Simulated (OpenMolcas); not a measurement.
**A workflow on CH2S− (SMILES [CH2][S-])**

We compute the energy (UHF/STO-3G), then a single-point energy (CASSCF(3,3)/STO-3G), then a single-point energy (CASPT2(3,3)/STO-3G), then the energy (SC-NEVPT2(3,3)/STO-3G), then the energy (MRCI(3,3)/STO-3G) of CH2S−. 

Program for the calculation: OpenMolcas 26.06.

3 further runs of the same task are left out: 1 for a known fault of the program, 2 set aside as unsound or not needed.

## 1. The molecule

CH2S− has 4 atoms, charge -1, and is taken as a doublet. SMILES: `[CH2][S-]`. One bond was lengthened or shortened from a relaxed shape.

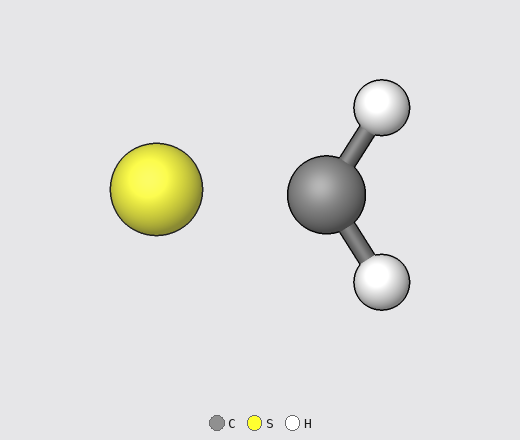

The structure, seen from a chosen angle (carbon grey, sulfur yellow, hydrogen white).

## 2. A single-point energy at UHF/STO-3G (run 1)

The input, step1.input:

```
&GATEWAY
  BASLIB = $CurrDir
  BASISSET
  C.STO-3G....
  C1 0.238841 -0.547304 -0.147275 angstrom
  End of Basis
  BASISSET
  S.STO-3G....
  S2 -0.351220 1.263980 0.798430 angstrom
  End of Basis
  BASISSET
  H.STO-3G....
  H3 -0.518109 -1.317934 -0.280935 angstrom
  H4 0.984561 -0.485594 -0.937685 angstrom
  End of Basis

&SEWARD

&SCF
  UHF
  CHARGE = -1
  SPIN = 2
  SCRAMBLE = 0.25
  PRORBITALS = 1 1
```

The basis set STO-3G is read from a file made from the Basis Set Exchange's data (not shown).

Launch:

```sh
$ export MOLCAS_MEM=1860
$ pymolcas step1.input > step1.log
```

The program printed:

```text
--- Start Module: gateway ---
[...]
--- Stop Module: gateway /rc=_RC_ALL_IS_WELL_ ---
--- Start Module: seward ---
[...]
      Basis functions           16
--- Stop Module: seward /rc=_RC_ALL_IS_WELL_ ---
--- Start Module: scf ---
[...]
       Convergence after  22 Iterations
[...]
::    Total SCF energy                               -431.4283872353
[...]
      Total spin, S                                     0.5337287951
[...]
      Total electronic charge=   25.000000
      Total            charge=   -1.000000
[...]
      Dipole Moment (debye):
      Origin of the operator (angstrom)=   -0.1716    0.6964    0.4900
                   X= -1.6241E-02               Y= -1.1708E-01               Z= -1.8560E-01           Total=  2.2004E-01
      Center of Charge (angstrom)
[...]
--- Stop Module: scf /rc=_RC_ALL_IS_WELL_ ---
[...]
```

Wall time 1.9 s (1 thread of Arm Neoverse V1, shared host); peak memory 0.37 GiB.

## 3. A single-point energy at CASSCF(3,3)/STO-3G (run 2)

The input, step2.input:

```
&GATEWAY
BasLib = $CurrDir
BasisSet
C.STO-3G....
C1 0.238841 -0.547304 -0.147275 angstrom
End of Basis
BasisSet
S.STO-3G....
S2 -0.351220 1.263980 0.798430 angstrom
End of Basis
BasisSet
H.STO-3G....
H3 -0.518109 -1.317934 -0.280935 angstrom
H4 0.984561 -0.485594 -0.937685 angstrom
End of Basis
&SEWARD
&RASSCF
FileOrb = $CurrDir/step1.UnaOrb
Spin = 2
Nactel = 3 0 0
Inactive = 11
Ras2 = 3
OrbListing = Nothing
OrbAppear = Compact
```

The basis set STO-3G is read from a file made from the Basis Set Exchange's data (not shown).

Launch:

```sh
$ export MOLCAS_MEM=1860
$ pymolcas step2.input > step2.log
```

The program printed:

```text
--- Start Module: gateway ---
[...]
--- Stop Module: gateway /rc=_RC_ALL_IS_WELL_ ---
--- Start Module: seward ---
[...]
      Basis functions           16
--- Stop Module: seward /rc=_RC_ALL_IS_WELL_ ---
--- Start Module: rasscf ---
[...]
      Number of active orbitals                  3
[...]
      Spin quantum number                      0.5
[...]
      Active orbitals                            3
[...]
      Number of CSFs                             8
[...]
      Number of root(s) required                 1
[...]
      Convergence after 17 iterations
[...]
      printout of CI-coefficients larger than  0.05 for root  1
      energy=    -431.451884
      conf/sym  111     Coeff  Weight
             1  2u0  -0.97848 0.95743
             4  udu  -0.09483 0.00899
             6  uud  -0.05483 0.00301
             8  0u2  -0.17162 0.02945
      Natural orbitals and occupation numbers for root  1
      sym 1:   1.927756   0.999337   0.072907
      ************************************************************************************************************************
      *                                                    Final results                                                     *
[...]
::    RASSCF root number  1 Total energy:   -431.45188383
[...]
      Total electronic charge=   25.000000
      Total            charge=   -1.000000
[...]
      Dipole Moment (debye):
      Origin of the operator (angstrom)=   -0.1716    0.6964    0.4900
                   X=  1.0208E-01               Y= -4.7725E-01               Z= -3.7138E-01           Total=  6.1328E-01
      Center of Charge (angstrom)
[...]
--- Stop Module: rasscf /rc=_RC_ALL_IS_WELL_ ---
[...]
```

Wall time 2 s (1 thread of Arm Neoverse V1, shared host); peak memory 0.37 GiB.

## 4. The energy at CASPT2(3,3)/STO-3G (run 3)

The input, step3.input:

```
&GATEWAY
 BASLIB
 $CurrDir
 BASISSET
 C.STO-3G....
 C1 0.238841 -0.547304 -0.147275 angstrom
 End of Basis
 BASISSET
 S.STO-3G....
 S2 -0.351220 1.263980 0.798430 angstrom
 End of Basis
 BASISSET
 H.STO-3G....
 H3 -0.518109 -1.317934 -0.280935 angstrom
 H4 0.984561 -0.485594 -0.937685 angstrom
 End of Basis

&SEWARD

&RASSCF
 FILEORB
 $CurrDir/step2.RasOrb
 SPIN
 2
 NACTEL
 3 0 0
 INACTIVE
 11
 RAS2
 3
 ORBLISTING
 Nothing
 ORBAPPEAR
 Compact

&CASPT2
 IMAGINARY
 0.1
 FROZEN
 6
```

The basis set STO-3G is read from a file made from the Basis Set Exchange's data (not shown).

Launch:

```sh
$ export MOLCAS_MEM=1860
$ pymolcas step3.input > step3.log
```

The program printed:

```text
--- Start Module: gateway ---
[...]
--- Stop Module: gateway /rc=_RC_ALL_IS_WELL_ ---
[...]
      Basis functions           16
[...]
--- Start Module: rasscf ---
[...]
      Number of active orbitals                  3
[...]
      Spin quantum number                      0.5
[...]
      Active orbitals                            3
[...]
      Number of CSFs                             8
[...]
      Number of root(s) required                 1
[...]
      Convergence after  4 iterations
[...]
      printout of CI-coefficients larger than  0.05 for root  1
      energy=    -431.451884
      conf/sym  111     Coeff  Weight
             1  2u0  -0.97848 0.95743
             4  udu  -0.09483 0.00899
             6  uud  -0.05483 0.00301
             8  0u2  -0.17162 0.02945
      Natural orbitals and occupation numbers for root  1
      sym 1:   1.927756   0.999337   0.072907
      ************************************************************************************************************************
      *                                                    Final results                                                     *
[...]
::    RASSCF root number  1 Total energy:   -431.45188383
[...]
      Total electronic charge=   25.000000
      Total            charge=   -1.000000
[...]
      Dipole Moment (debye):
      Origin of the operator (angstrom)=   -0.1716    0.6964    0.4900
                   X=  1.0209E-01               Y= -4.7729E-01               Z= -3.7141E-01           Total=  6.1333E-01
      Center of Charge (angstrom)
[...]
--- Stop Module: rasscf /rc=_RC_ALL_IS_WELL_ ---
--- Start Module: caspt2 ---
[...]
 ###    WARNING: User changed nr of frozen orbitals.                         ###
 ###############################################################################
[...]
      E2 (Variational):          -0.0381001661
      Total energy:            -431.4899839999
[...]
      Reference weight:           0.98128
[...]
::    CASPT2 Root  1     Total energy:   -431.48998400
[...]
--- Stop Module: caspt2 /rc=_RC_ALL_IS_WELL_ ---
[...]
```

Wall time 1.8 s (1 thread of Arm Neoverse V1, shared host); peak memory 0.37 GiB.

## 5. The energy at SC-NEVPT2(3,3)/STO-3G (run 4)

The input, step4.inp:

```
&GATEWAY
 BasLib
 $CurrDir
 BasisSet
 C.STO-3G....
 C1 0.238841 -0.547304 -0.147275 angstrom
 End of Basis
 BasisSet
 S.STO-3G....
 S2 -0.351220 1.263980 0.798430 angstrom
 End of Basis
 BasisSet
 H.STO-3G....
 H3 -0.518109 -1.317934 -0.280935 angstrom
 H4 0.984561 -0.485594 -0.937685 angstrom
 End of Basis

&SEWARD

&RASSCF
 FileOrb
 $CurrDir/step2.RasOrb
 Spin
 2
 Nactel
 3 0 0
 Inactive
 11
 Ras2
 3
 OrbListing
 Nothing
 OrbAppear
 Compact

&CASPT2
 SC-NEVPT2
 Frozen
 6
```

The basis set STO-3G is read from a file made from the Basis Set Exchange's data (not shown).

Launch:

```sh
$ export MOLCAS_MEM=1860
$ pymolcas step4.inp > step4.log
```

The program printed:

```text
--- Start Module: gateway ---
[...]
--- Stop Module: gateway /rc=_RC_ALL_IS_WELL_ ---
[...]
      Basis functions           16
[...]
--- Start Module: rasscf ---
[...]
      Number of active orbitals                  3
[...]
      Spin quantum number                      0.5
[...]
      Active orbitals                            3
[...]
      Number of CSFs                             8
[...]
      Number of root(s) required                 1
[...]
      Convergence after  4 iterations
[...]
      printout of CI-coefficients larger than  0.05 for root  1
      energy=    -431.451884
      conf/sym  111     Coeff  Weight
             1  2u0  -0.97848 0.95743
             4  udu  -0.09483 0.00899
             6  uud  -0.05483 0.00301
             8  0u2  -0.17162 0.02945
      Natural orbitals and occupation numbers for root  1
      sym 1:   1.927756   0.999337   0.072907
      ************************************************************************************************************************
      *                                                    Final results                                                     *
[...]
::    RASSCF root number  1 Total energy:   -431.45188383
[...]
      Total electronic charge=   25.000000
      Total            charge=   -1.000000
[...]
      Dipole Moment (debye):
      Origin of the operator (angstrom)=   -0.1716    0.6964    0.4900
                   X=  1.0209E-01               Y= -4.7729E-01               Z= -3.7141E-01           Total=  6.1333E-01
      Center of Charge (angstrom)
[...]
--- Stop Module: rasscf /rc=_RC_ALL_IS_WELL_ ---
--- Start Module: caspt2 ---
[...]
 ###    WARNING: User changed nr of frozen orbitals.                         ###
 ###############################################################################
[...]
      E2 (Variational):          -0.0380436965
[...]
      E2 (Variational):          -0.0376145561
      Total energy:            -431.4894983899
[...]
      Reference weight:           0.98213
[...]
::    SC-NEVPT2 Root  1     Total energy:   -431.48949839
[...]
--- Stop Module: caspt2 /rc=_RC_ALL_IS_WELL_ ---
[...]
```

Run time: 1.9 s. Hardware: 1 thread of Arm Neoverse V1, shared host; peak memory 0.37 GiB.

## 6. The energy at MRCI(3,3)/STO-3G (run 5)

The input, step5.input:

```
>>> EXPORT MOLCAS_PRINT=2
&GATEWAY
BasLib
$CurrDir
BasisSet
C.STO-3G....
C1 0.238841 -0.547304 -0.147275 angstrom
End of Basis
BasisSet
S.STO-3G....
S2 -0.351220 1.263980 0.798430 angstrom
End of Basis
BasisSet
H.STO-3G....
H3 -0.518109 -1.317934 -0.280935 angstrom
H4 0.984561 -0.485594 -0.937685 angstrom
End of Basis
&SEWARD
&RASSCF
FileOrb
$CurrDir/step2.RasOrb
Spin
2
Nactel
3 0 0
Inactive
11
Ras2
3
OrbListing
Nothing
OrbAppear
Compact
&MOTRA
LumOrb
Frozen
6
&GUGA
Electrons
13
Spin
2
Inactive
5
Active
3
CIAll
1
&MRCI
SDCI
```

The basis set STO-3G is read from a file made from the Basis Set Exchange's data (not shown).

Launch:

```sh
$ export MOLCAS_MEM=1860
$ pymolcas step5.input > step5.log
```

The program printed:

```text
--- Start Module: gateway ---
[...]
--- Stop Module: gateway /rc=_RC_ALL_IS_WELL_ ---
[...]
      Basis functions           16
[...]
      Number of active orbitals                  3
[...]
      Spin quantum number                      0.5
[...]
      Active orbitals                            3
[...]
      Number of CSFs                             8
[...]
      Number of root(s) required                 1
[...]
      Convergence after  4 iterations
[...]
      printout of CI-coefficients larger than  0.05 for root  1
      energy=    -431.451884
      conf/sym  111     Coeff  Weight
             1  2u0  -0.97848 0.95743
             4  udu  -0.09483 0.00899
             6  uud  -0.05483 0.00301
             8  0u2  -0.17162 0.02945
      Natural orbitals and occupation numbers for root  1
      sym 1:   1.927756   0.999337   0.072907
      ************************************************************************************************************************
      *                                                    Final results                                                     *
[...]
::    RASSCF root number  1 Total energy:   -431.45188383
[...]
      Dipole Moment (debye):
      Origin of the operator (angstrom)=   -0.1716    0.6964    0.4900
                   X=  1.0209E-01               Y= -4.7729E-01               Z= -3.7141E-01           Total=  6.1333E-01
      Center of Charge (angstrom)
[...]
      *** WARNING: Default frozen orbitals is overwritten by user input.
      *** Default values:   6
[...]
--- Start Module: guga ---
[...]
--- Stop Module: guga /rc=_RC_ALL_IS_WELL_ ---
--- Start Module: mrci ---
[...]
       (But an ACPF correction will be computed)
       USE THE DEFAULT ACPF G-VALUE GFAC=  0.15384615384615385
[...]
                      CI ENERGY:  -431.50952713
[...]
                ACPF CORRECTION:    -0.00411209
[...]
      Total electronic charge=   25.000000
      Total            charge=   -1.000000
[...]
     ACPF CORRECTION:     -0.00411209
[...]
  CI State   1     Total energy:   -431.50952713     QDav:     -0.00492360     QACPF:     -0.00411209
[...]
--- Stop Module: mrci /rc=_RC_ALL_IS_WELL_ ---
[...]
```

Run time: 2.1 s. Hardware: 1 thread of Arm Neoverse V1, shared host; peak memory 0.37 GiB.

## 7. Summary of results

| quantity | value |
| --- | --- |
| run 1, UHF/STO-3G: total energy | -431.42839 Eh |
| run 1, UHF/STO-3G: HOMO energy (highest over α and β) | 4.04 eV |
| run 1, UHF/STO-3G: LUMO energy (lowest over α and β) | 16.86 eV |
| run 1, UHF/STO-3G: ⟨S²⟩ | 0.819 |
| run 2, CASSCF(3,3)/STO-3G: total energy | -431.45188 Eh |
| run 3, CASPT2(3,3)/STO-3G: total energy | -431.48998 Eh |
| run 4, SC-NEVPT2(3,3)/STO-3G: total energy | -431.48950 Eh |
| run 5, MRCI(3,3)/STO-3G: total energy | -431.50953 Eh |

**Reading.** Mulliken charges (run 1, UHF/STO-3G) run from -0.58 on S2 to -0.06 on H3. The HOMO (run 1, UHF/STO-3G) lies at positive energy, 4.04 eV: the electron is unbound at this level or held by a compact basis; values depend on the basis.
